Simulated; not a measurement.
# CdGeAs2: a trial structure relaxed, part 2 of 2

Where does this trial cell of CdGeAs2 go when cell and atoms are let free?

DFT PBE, scalar-relativistic, plane waves, PAW.

## 4. Full relaxation

The end of the coarse run is made exact in the group found at a tolerance of 0.06 Å and reduced to its primitive cell.

The input, input.yaml:

```yaml
crystal:
  lattice:
    - [3.7915763357, 0.0, 0.0]
    - [-1.8957881679, 3.2836014271, 0.0]
    - [0.0, 0.0, 6.9113632351]
  atoms:
    - { symbol: Cd, position: [0.0, 0.0, 0.0] }
    - { symbol: Ge, position: [0.0, 0.0, 0.5] }
    - { symbol: As, position: [0.3333333333, 0.6666666667, 0.2707503405] }
    - { symbol: As, position: [0.6666666667, 0.3333333333, 0.7292496595] }
basis:
  ecutwfc: 420
kpoints:
  mp_grid: { grid: [12, 12, 8] }
hamiltonian:
  xc: pbe
scf:
  occupations: { method: gaussian, width: 0.1 }
output:
  forces: true
  stress: true
  eigenvalues: true
  write_density: true
  write_potential: true
  elf: true
  volumetric_format: npy
relax:
  adjacent_minimum: "off"
  f_tol: 0.01
  max_steps: 80
  cell: { stress_tol: 0.05 }
```

The run is started by

```console
dft run input.yaml --threads 1 --pin off --max-ram 2048MiB --backend cpu --events-out ev --progress --plain --runs-dir out
```

The log of the run:

```text
Warning: RAYON_NUM_THREADS=1 ignored (pool sized by the plan → 1); use --threads N
Engine: dft, aarch64-unknown-linux-gnu
Pseudopotentials: kind: paw
Pseudopotential: Cd, paw, valence charge 20, recommended cutoff 420 eV (normal), Cd.paw
Pseudopotential: Ge, paw, valence charge 14, recommended cutoff 420 eV (normal), Ge.paw
Pseudopotential: As, paw, valence charge 15, recommended cutoff 420 eV (normal), As.paw
Functional definition: PBE
  parameter kappa = 0.804
  parameter beta = 0.06672455060314922
  exchange = pbe_x(kappa = kappa, mu = beta*pi^2/3)
  correlation = pbe_c(beta = beta)
Crystal: 4 atoms, lattice volume = 86.047 Å³
Basis set: ecut = 420 eV, 1691 PW (Γ), exchange–correlation on 54×54×96 points (8 copies of the dense FFT grid, shifted against one another)
Bands: 39, of which v1, the nominal top of the filled ones, is band 32 counted from 1 (31 counted from 0)
Symmetry: 12 space group operations
Space group: P-3m1 (ITA 164), of the structure as read, at distance tolerance 4.4e-5 Å
k-points: 131 of 1152
Non-local potential: Cd, projectors of the file, l = 0: 3, l = 1: 2, l = 2: 2, l = 3: 1
Non-local potential: Ge, projectors of the file, l = 0: 2, l = 1: 2, l = 2: 3, l = 3: 1
Non-local potential: As, projectors of the file, l = 0: 2, l = 1: 2, l = 2: 3, l = 3: 1
PAW form: soft (Blöchl's): semilocal exchange-correlation on the pseudo side does not see the compensation charge
PAW one-centre angular grid: Cd, 590 points (default); XC on 64 Gauss nodes
PAW one-centre angular grid: Ge, 590 points (default); XC on 64 Gauss nodes
PAW one-centre angular grid: As, 590 points (default); XC on 64 Gauss nodes
Initial density: superposition of atomic densities (neutral atoms: chi_scale 0, normalization atom), corrected by the library's trained network
Initial wavefunctions: pseudopotential atomic-orbital guess
Functional: x = pbe(κ = 0.804, μ = 0.2195149727645171), c = pbe(β = 0.06672455060314922)
SCF iter   1: F=—  HF=-22261.195621 eV  |F-HF|=—  |Δ(HF+E_count)|=         —  Δρ=2.41e-3  dr2=9.06e-3  ethr=1.77e-3  ⟨swp⟩=5.6  Hψ=17836  notcnv=0  defer=45
preconditioner: auto → Kerker (q_TF=auto, 2.597 Å⁻¹)  [metal: Δε(μ)=0.006 eV  Ē_g=10.556 eV  σ=0.100 eV  W_gap=0.04  n_scr=22 (ndim 8)  ℏωp=20.4 eV  f_vac=0.006  D(μ)=2.02/eV (n_scr^D=10)]
SCF iter   2: F=—  HF=-22261.195049 eV  |F-HF|=—  |Δ(HF+E_count)|=   5.71e-4  Δρ=1.47e-3  dr2=3.99e-3  ethr=1.42e-5  ⟨swp⟩=2.0  Hψ=7088  notcnv=0  defer=45
SCF iter   3: F=—  HF=-22261.194451 eV  |F-HF|=—  |Δ(HF+E_count)|=   5.99e-4  Δρ=3.44e-4  dr2=3.41e-4  ethr=6.23e-6  ⟨swp⟩=2.0  Hψ=5984  notcnv=0  defer=45
SCF iter   4: F=—  HF=-22261.194379 eV  |F-HF|=—  |Δ(HF+E_count)|=   7.18e-5  Δρ=1.94e-4  dr2=1.27e-4  ethr=5.32e-7  ⟨swp⟩=2.0  Hψ=8536  notcnv=0  defer=45
SCF iter   5: F=—  HF=-22261.194367 eV  |F-HF|=—  |Δ(HF+E_count)|=   1.19e-5  Δρ=6.17e-5  dr2=1.38e-5  ethr=1.98e-7  ⟨swp⟩=2.0  Hψ=5291  notcnv=0  defer=45
SCF iter   6: F=—  HF=-22261.194412 eV  |F-HF|=—  |Δ(HF+E_count)|=   4.47e-5  Δρ=3.58e-5  dr2=1.70e-6  ethr=2.16e-8  ⟨swp⟩=2.0  Hψ=7225  notcnv=0  defer=45
SCF iter   7: F=—  HF=-22261.194411 eV  |F-HF|=—  |Δ(HF+E_count)|=   3.25e-7  Δρ=1.60e-5  dr2=2.68e-7  ethr=2.66e-9  ⟨swp⟩=2.0  Hψ=7223  notcnv=0  defer=45
SCF iter   8: F=-22261.194411 eV  HF=-22261.194411 eV  |F-HF|=2.47e-9  |Δ(HF+E_count)|=   8.43e-8  Δρ=5.50e-6  dr2=3.19e-8  ethr=1.56e-10  ⟨swp⟩=11.9  Hψ=33257  notcnv=0
SCF 1 converged in 8 iterations: F = -22261.194411 eV  dr2 = 3.19e-8
relax step   1: F+E_penalty+E_count = -22261.19441128 eV  Δ(F+E_penalty+E_count) = +0.000e0 eV  max|allowed force component| = 5.171e-2 eV/Å  Δτ_max = 0.0000 Å  P = +0.053 GPa  Ω = 86.047 Å³  (8 SCF iters, dr2 threshold 1.00e-7 eV, accepted)
Crystal: 4 atoms, lattice volume = 86.363 Å³
Initial density: handed on by an earlier stage of this run
Initial wavefunctions: those handed on with the density
iter 1 solved again at ethr=4.24e-7 eV; its pass at ethr=3.10e-3 eV (dr2=2.71e-4 eV) is discarded
SCF iter   1: F=—  HF=-22261.194341 eV  |F-HF|=—  |Δ(HF+E_count)|=         —  Δρ=6.11e-4  dr2=2.59e-4  ethr=4.24e-7  ⟨swp⟩=2.1  Hψ=23509  notcnv=0
preconditioner: auto → Kerker (q_TF=auto, 2.595 Å⁻¹)  [metal: Δε(μ)=0.008 eV  Ē_g=10.535 eV  σ=0.100 eV  W_gap=0.04  n_scr=22 (ndim 8)  ℏωp=20.4 eV  f_vac=0.006  D(μ)=2.01/eV (n_scr^D=10)]
SCF iter   2: F=—  HF=-22261.194316 eV  |F-HF|=—  |Δ(HF+E_count)|=   2.52e-5  Δρ=3.64e-4  dr2=9.81e-5  ethr=4.05e-7  ⟨swp⟩=1.0  Hψ=5109  notcnv=0
SCF iter   3: F=—  HF=-22261.194346 eV  |F-HF|=—  |Δ(HF+E_count)|=   3.01e-5  Δρ=7.15e-5  dr2=6.41e-6  ethr=1.53e-7  ⟨swp⟩=2.0  Hψ=8243  notcnv=0
SCF iter   4: F=—  HF=-22261.194346 eV  |F-HF|=—  |Δ(HF+E_count)|=   9.99e-8  Δρ=3.51e-5  dr2=1.83e-6  ethr=1.00e-8  ⟨swp⟩=2.0  Hψ=8736  notcnv=0
SCF iter   5: F=—  HF=-22261.194346 eV  |F-HF|=—  |Δ(HF+E_count)|=   1.31e-7  Δρ=1.62e-5  dr2=4.32e-7  ethr=2.86e-9  ⟨swp⟩=2.0  Hψ=8760  notcnv=0
SCF iter   6: F=-22261.194346 eV  HF=-22261.194346 eV  |F-HF|=5.70e-8  |Δ(HF+E_count)|=   5.74e-8  Δρ=7.67e-6  dr2=1.26e-7  ethr=2.93e-10  ⟨swp⟩=8.1  Hψ=30725  notcnv=0
SCF 2 converged in 6 iterations: F = -22261.194346 eV  dr2 = 1.26e-7
relax step   2: F+E_penalty+E_count = -22261.19434606 eV  Δ(F+E_penalty+E_count) = +6.521e-5 eV  max|allowed force component| = 5.633e-2 eV/Å  Δτ_max = 0.0131 Å  P = -0.074 GPa  Ω = 86.363 Å³  energy of the carried Pulay correction = -7.165e-5 eV  (6 SCF iters, dr2 threshold 1.87e-7 eV, accepted)
Crystal: 4 atoms, lattice volume = 86.195 Å³
iter 1 solved again at ethr=1.28e-7 eV; its pass at ethr=3.10e-3 eV (dr2=8.16e-5 eV) is discarded
SCF iter   1: F=—  HF=-22261.195196 eV  |F-HF|=—  |Δ(HF+E_count)|=         —  Δρ=3.11e-4  dr2=6.73e-5  ethr=1.28e-7  ⟨swp⟩=2.6  Hψ=22352  notcnv=0
preconditioner: auto → Kerker (q_TF=auto, 2.596 Å⁻¹)  [metal: Δε(μ)=0.010 eV  Ē_g=10.539 eV  σ=0.100 eV  W_gap=0.06  n_scr=22 (ndim 8)  ℏωp=20.4 eV  f_vac=0.005  D(μ)=2.01/eV (n_scr^D=10)]
SCF iter   2: F=—  HF=-22261.195213 eV  |F-HF|=—  |Δ(HF+E_count)|=   1.71e-5  Δρ=1.83e-4  dr2=2.45e-5  ethr=1.05e-7  ⟨swp⟩=1.0  Hψ=5109  notcnv=0
SCF iter   3: F=—  HF=-22261.195211 eV  |F-HF|=—  |Δ(HF+E_count)|=   2.32e-6  Δρ=3.56e-5  dr2=1.51e-6  ethr=3.82e-8  ⟨swp⟩=2.0  Hψ=8248  notcnv=0
SCF iter   4: F=—  HF=-22261.195211 eV  |F-HF|=—  |Δ(HF+E_count)|=   3.37e-8  Δρ=1.64e-5  dr2=3.90e-7  ethr=2.36e-9  ⟨swp⟩=2.0  Hψ=8745  notcnv=0
SCF iter   5: F=-22261.195211 eV  HF=-22261.195211 eV  |F-HF|=2.87e-8  |Δ(HF+E_count)|=   2.56e-8  Δρ=7.64e-6  dr2=9.20e-8  ethr=3.10e-10  ⟨swp⟩=7.5  Hψ=29851  notcnv=0
SCF 3 converged in 5 iterations: F = -22261.195211 eV  dr2 = 9.20e-8
relax step   3: F+E_penalty+E_count = -22261.19521063 eV  Δ(F+E_penalty+E_count) = -8.646e-4 eV  max|allowed force component| = 3.212e-5 eV/Å  Δτ_max = 0.0068 Å  P = -0.006 GPa  Ω = 86.195 Å³  energy of the carried Pulay correction = -3.357e-5 eV  (5 SCF iters, dr2 threshold 1.98e-7 eV, accepted)
Initial wavefunctions: pseudopotential atomic-orbital guess (no wavefunctions were taken with the density)
iter 1 solved again at ethr=3.25e-8 eV; its pass at ethr=3.10e-3 eV (dr2=2.08e-5 eV) is discarded
SCF iter   1: F=—  HF=-22261.195046 eV  |F-HF|=—  |Δ(HF+E_count)|=         —  Δρ=1.28e-4  dr2=3.82e-7  ethr=3.25e-8  ⟨swp⟩=3.0  Hψ=29634  notcnv=0
preconditioner: auto → Kerker (q_TF=auto, 2.596 Å⁻¹)  [metal: Δε(μ)=0.010 eV  Ē_g=10.540 eV  σ=0.100 eV  W_gap=0.06  n_scr=22 (ndim 8)  ℏωp=20.4 eV  f_vac=0.005  D(μ)=2.01/eV (n_scr^D=10)]
SCF iter   2: F=—  HF=-22261.195209 eV  |F-HF|=—  |Δ(HF+E_count)|=   1.63e-4  Δρ=6.50e-5  dr2=1.28e-7  ethr=5.97e-10  ⟨swp⟩=2.1  Hψ=5841  notcnv=0
SCF iter   3: F=—  HF=-22261.195247 eV  |F-HF|=—  |Δ(HF+E_count)|=   3.78e-5  Δρ=3.34e-6  dr2=1.98e-8  ethr=2.00e-10  ⟨swp⟩=1.9  Hψ=5555  notcnv=0
SCF iter   4: F=—  HF=-22261.195247 eV  |F-HF|=—  |Δ(HF+E_count)|=   2.67e-8  Δρ=2.98e-6  dr2=9.40e-9  ethr=3.09e-11  ⟨swp⟩=2.0  Hψ=7275  notcnv=0
SCF iter   5: F=—  HF=-22261.195247 eV  |F-HF|=—  |Δ(HF+E_count)|=   5.23e-8  Δρ=6.66e-7  dr2=6.11e-10  ethr=1.47e-11  ⟨swp⟩=2.0  Hψ=7463  notcnv=0
SCF iter   6: F=-22261.195247 eV  HF=-22261.195247 eV  |F-HF|=0.00e0  |Δ(HF+E_count)|=  6.95e-10  Δρ=1.86e-7  dr2=2.90e-11  ethr=1.00e-12  ⟨swp⟩=4.0  Hψ=25590  notcnv=0
SCF 4 converged in 6 iterations: F = -22261.195247 eV  dr2 = 2.90e-11
relax step   4: F+E_penalty+E_count = -22261.19524684 eV  Δ(F+E_penalty+E_count) = -3.621e-5 eV  max|allowed force component| = 4.799e-5 eV/Å  Δτ_max = 0.0000 Å  P = -0.006 GPa  Ω = 86.195 Å³  stress off target by 1.58e-2 GPa  SCF on the basis re-selected at this cell (its energy is not comparable with the rows above)  (6 SCF iters)
basis re-selected at this cell: Δ(F+E_penalty+E_count) = -3.621e-5 eV, ΔP = -0.000 GPa vs the last step (what re-selecting the basis moved, of the pressure what is left beyond the Pulay correction that the steps carried, after the strain that the cell walked since its last selection, with what the two solves' SCF thresholds leave and, on support functions, any second-order correction that the steps lacked; it is no measure of the basis error at this ecutwfc). This SCF's stress stands 1.58e-2 GPa from its target on what of the cell is left free (relax.cell.stress_tol is 5.00e-2 GPa) and its largest allowed force component is 4.80e-5 eV/Å (relax.f_tol is 1.00e-2 eV/Å): within both
SCF converged after 6 iterations
Free energy (F): -22261.195247 eV
Harris-Foulkes:  -22261.195247 eV  (|F-HF|=0.00e0)
Internal energy: -22261.185180 eV  (E = F + TS)
E sigma→0 (E₀):  -22261.190214 eV
Entropy (-TS):   -0.010067 eV (-2.517 meV/atom)
Fermi energy:    10.792686 eV
--- Per-component energies (eV) ---
  E_band       = -1017.246150
  E_kinetic    = 819.858351
  E_local      = -8707.246861  (includes V_loc(G=0)·N_el)
  E_nonlocal   = -892.038549
  E_hartree    = 4294.875401
  E_xc         = -410.218554
  E_vxc        = -443.999272  (∫ρ·V_xc dr)
  E_paw        = -9770.399630  (= ΣΔE_a)
  E_vpaw       = -383.571214  (= ΣTr[D̂ρ^β])
  E_aug_tail   = 0.000313  (compensation charges beyond the density's cutoff)
  E_ewald      = -7596.015651
  E_smearing   = -0.010067  (= −TS)
  E_closure    = 0.000000  (closes the sum)
  Σ components = -22261.195247   (vs F -22261.195247, Δ=0.00e0)
--- Forces (eV/Å), atoms counted from 1 ---
  atom   1  Cd    -0.00000000     0.00000000     0.00000000
  atom   2  Ge     0.00000000    -0.00000000     0.00000000
  atom   3  As    -0.00000000    -0.00000000    -0.00004799
  atom   4  As     0.00000000     0.00000000     0.00004799
  max |Σ_I F_I| component: 5.78e-19 eV/Å
--- Stress (GPa, compression-positive) ---
       -0.001062      -0.000000      -0.000000
       -0.000000      -0.001062       0.000000
        0.000000       0.000000      -0.015801
  P = ⅓ Tr σ = -0.0060 GPa (-0.060 kbar)
--- Band table (eV; the first three rows and the last of 131) ---
  k-point 0: bands = ["-91.7127", "-52.7741", "-52.7741", "-52.7670", "-24.6247", "-24.6247", "-24.6247", "-24.6247", "-24.6210", "-24.6210", "-24.6197", "-24.6197", "-24.6163", "-24.6157", "-13.7881", "-13.7881", "-13.7879", "-13.7711", "-13.7711", "-2.2999", "-0.2038", "2.1798", "2.2475", "2.2475", "2.4089", "2.4089", "3.3243", "9.4754", "9.8600", "10.4956", "10.4956", "11.3788", "11.3788", "13.2459", "14.4433", "14.4433", "15.4241", "18.0346", "18.2245"]
  k-point 1: bands = ["-91.7127", "-52.7741", "-52.7741", "-52.7670", "-24.6247", "-24.6247", "-24.6247", "-24.6247", "-24.6210", "-24.6210", "-24.6198", "-24.6198", "-24.6163", "-24.6157", "-13.7881", "-13.7881", "-13.7879", "-13.7711", "-13.7711", "-2.2744", "-0.2918", "2.1921", "2.2474", "2.2474", "2.4088", "2.4088", "3.4773", "8.7448", "10.5153", "10.5205", "10.5205", "11.3518", "11.3518", "13.1970", "14.4401", "14.4401", "15.5522", "17.6907", "17.8867"]
  k-point 2: bands = ["-91.7127", "-52.7741", "-52.7741", "-52.7670", "-24.6247", "-24.6247", "-24.6246", "-24.6246", "-24.6209", "-24.6209", "-24.6198", "-24.6198", "-24.6162", "-24.6158", "-13.7881", "-13.7881", "-13.7879", "-13.7711", "-13.7711", "-2.2068", "-0.4948", "2.2120", "2.2472", "2.2472", "2.4084", "2.4084", "3.8845", "7.8536", "10.5887", "10.5887", "11.1864", "11.2781", "11.2781", "13.0884", "14.4333", "14.4333", "15.8639", "17.2267", "17.4806"]
  k-point 130: bands = ["-91.7126", "-52.7752", "-52.7752", "-52.7668", "-24.6237", "-24.6233", "-24.6231", "-24.6231", "-24.6216", "-24.6211", "-24.6211", "-24.6204", "-24.6145", "-24.6145", "-13.7932", "-13.7932", "-13.7820", "-13.7671", "-13.7671", "0.3273", "0.3273", "2.3446", "2.3689", "2.3737", "2.3737", "2.6138", "2.6138", "6.0859", "6.5362", "6.5362", "10.4889", "10.4889", "10.9611", "11.8768", "12.9656", "12.9656", "17.6734", "17.9922", "18.9767"]
--- Relaxed structure (3 steps of the walk, 3 accepted, 1 SCFs on fresh bases) ---
  F+E_penalty+E_count = -22261.19524684 eV   max|allowed force component| = 4.799e-5 eV/Å   (the final SCF, on the basis selected at the relaxed cell)
  cell:  # Å, volume = 86.1950 Å³
    - [3.8005132521817098, 2.893545056653454e-11, -7.594744007902789e-20]
    - [-1.900256626115914, 3.2913410237943075, 3.6111186457260672e-34]
    - [-1.3843855396446104e-19, -7.992753639900877e-20, 6.890753300663926]
  atoms:
    - { symbol: Cd, position: [-3.478564087635872e-35, -1.7718086383978496e-35, 6.274896199807778e-20] }
    - { symbol: Ge, position: [-2.407412430484045e-35, -9.027796614315168e-36, 0.5] }
    - { symbol: As, position: [0.33333333333333326, 0.6666666666666669, 0.27165449005507536] }
    - { symbol: As, position: [0.6666666666666666, 0.3333333333333333, 0.7283455099449246] }
```

Wall time 2.8 min (1 thread of Arm Neoverse N1, shared host); peak memory 0.67 GiB.

The steps of the relaxation:

```
step  E - E(step 1) (eV/cell)  largest force component (eV/Å)  pressure (GPa)  volume (Å³)
   1                   0.0000                          0.0517            0.05        86.05
   2                   0.0001                          0.0563           -0.07        86.36
   3                  -0.0008                          0.0000           -0.01        86.19
   4                  -0.0008                          0.0000           -0.01        86.19
```

Step 1 is the start. Step 4 repeats the geometry before it on a plane-wave basis chosen anew for that cell, so its energy need not be comparable with the rows above.

|  | before | after | change |
| --- | --- | --- | --- |
| a (Å) | 3.792 | 3.801 | +0.2 % |
| b (Å) | 3.792 | 3.801 | +0.2 % |
| c (Å) | 6.911 | 6.891 | -0.3 % |
| volume (Å³/atom) | 21.51 | 21.55 | +0.2 % |
| shortest distance (Å) | 2.702 | 2.700 | -0.1 % |
| space group (0.01 Å) | P-3m1 | P-3m1 | same |

Forces and stress were held to the start's 12 operations: a distortion of lower symmetry was not tested.

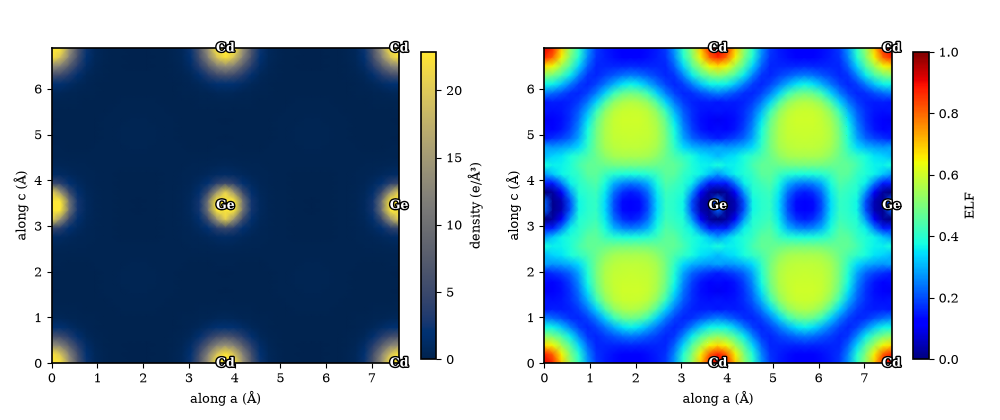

Density (left) and ELF (right) in a lattice plane of the grid's cell (edges 3.80 and 6.89 Å, at 1.000 of the third edge), which holds Cd and Ge. Only atoms in the plane are labelled; the density scale stops at 22.85 e/Å³. Both are smooth fields of the valence electrons: close to the nuclei they are not physical.

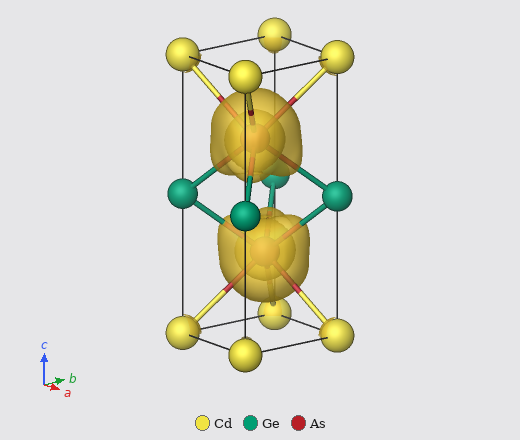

Surface of ELF = 0.62, drawn in one cell.

Maxima of ELF outside the ion cores: 0.68 in the shell around As, 0.9 Å from As; 0.68 on the As–Ge line, 1.0 Å from As.

## 5. Changed: mp_grid.grid [15, 15, 10]

The input, input.yaml:

```yaml
crystal:
  lattice:
    - [3.8005132522, 0.0, 0.0]
    - [-1.9002566261, 3.2913410238, 0.0]
    - [0.0, 0.0, 6.8907533007]
  atoms:
    - { symbol: Cd, position: [0.0, 0.0, 0.0] }
    - { symbol: Ge, position: [0.0, 0.0, 0.5] }
    - { symbol: As, position: [0.3333333333, 0.6666666667, 0.2716544901] }
    - { symbol: As, position: [0.6666666667, 0.3333333333, 0.7283455099] }
basis:
  ecutwfc: 420
kpoints:
  mp_grid: { grid: [15, 15, 10] }
hamiltonian:
  xc: pbe
scf:
  occupations: { method: gaussian, width: 0.1 }
output:
  forces: true
  eigenvalues: true
  stress: true
```

The run is started by

```console
dft run input.yaml --threads 1 --pin off --max-ram 2048MiB --backend cpu --events-out ev --progress --plain --runs-dir out
```

The log of the run (excerpt; [...] marks lines left out):

```text
Warning: RAYON_NUM_THREADS=1 ignored (pool sized by the plan → 1); use --threads N
[...]
[... 5 set-up lines as earlier in the session ...]
[...]
Crystal: 4 atoms, lattice volume = 86.195 Å³
[...]
--- Forces (eV/Å), atoms counted from 1 ---
  atom   1  Cd     0.00000000     0.00000000     0.00000000
  atom   2  Ge     0.00000000     0.00000000     0.00000000
  atom   3  As    -0.00000000     0.00000000    -0.02121132
  atom   4  As     0.00000000    -0.00000000     0.02121132
[...]
--- Stress (GPa, compression-positive) ---
       -0.079118       0.000000       0.000000
        0.000000      -0.079118      -0.000000
        0.000000       0.000000       0.088037
  P = ⅓ Tr σ = -0.0234 GPa (-0.234 kbar)
--- Band table (eV; the first three rows and the last of 238) ---
[...]
```

It took 64 s on 1 thread of Arm Neoverse N1, shared host; peak memory 0.82 GiB.

| run | ending | energy change | pressure (GPa) | gap (eV) | force (eV/Å) | cycles | time |
| --- | --- | --- | --- | --- | --- | --- | --- |
| step 4 | converged | 0 | 0.0 | 0.00 | 0.00 | - | 2.8 min |
| variant | converged | 0.0 meV/atom | 0.0 | 0.00 | 0.02 | 8 | 64 s |

Changing the k-point mesh moves the energy by 0.0 meV/atom, and the largest force goes from 0.00 to 0.02 eV/Å. The energy is not variational in the mesh, so the sign tells nothing.

## 6. What came out

The summary covers parts 1 to 2. Changes of volume or cell count from the first structure of part 1.

```
                              quantity                                                                       value
symmetry at the end (tolerance 0.05 Å)                                                 space group P-3m1 (No. 164)
                     conventional cell  a = 3.801 Å, b = 3.801 Å, c = 6.891 Å, α = 90.00°, β = 90.00°, γ = 120.00°
                                volume                                                               21.55 Å³/atom
              energy over the elements                                                               +0.13 eV/atom
                       gap on the mesh                                                                none (metal)
```

The space group P-3m1 (No. 164) is kept, and the volume per atom grows by 12.8 % from the first guess. With a positive formation energy it can't be a ground state. No finished test with a distortion of lower symmetry is shown, so the end may be a saddle point.
